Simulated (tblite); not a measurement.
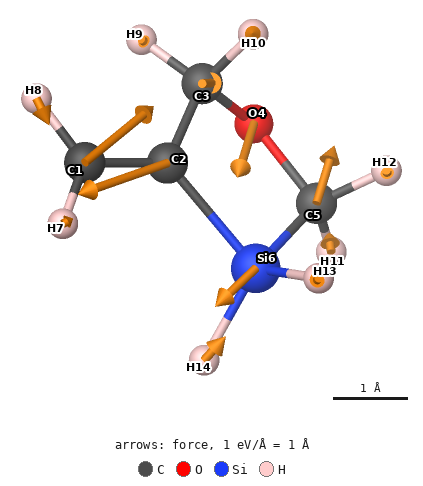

Starting geometry of C4H8OSi with the computed forces as orange arrows. A ball-and-stick model, seen from a free direction.

Method: GFN2-xTB geometry optimisation, gas phase (tblite 0.8.0). 

What follows when this structure is relaxed?

It isn't relaxed: the largest force vector, on C2, is 1.63 eV/Å. The final displacements have little in common with the starting forces (cosine between the two patterns 0.15). The largest moves after the best rigid fit, 0.26 Å, are those of H7, H11 and H13. Largest moves by element: H 0.26 Å, C 0.14 Å, O 0.13 Å, Si 0.10 Å. Among the contacts that change: C3–O4 1.444 → 1.407 Å, C5–Si6 1.884 → 1.916 Å, O4–C5 1.451 → 1.422 Å, C1–C2 1.351 → 1.323 Å. Among the angles between lasting bonds that change: O4–C5–Si6 109.1° → 104.4°, C1–C2–Si6 126.0° → 130.2°, C1–C2–C3 126.7° → 123.5°. The energy falls by 0.152 eV in 66 geometry steps. Cost: 0.58 s on 1 thread of Arm Neoverse N1, with other jobs on the host.
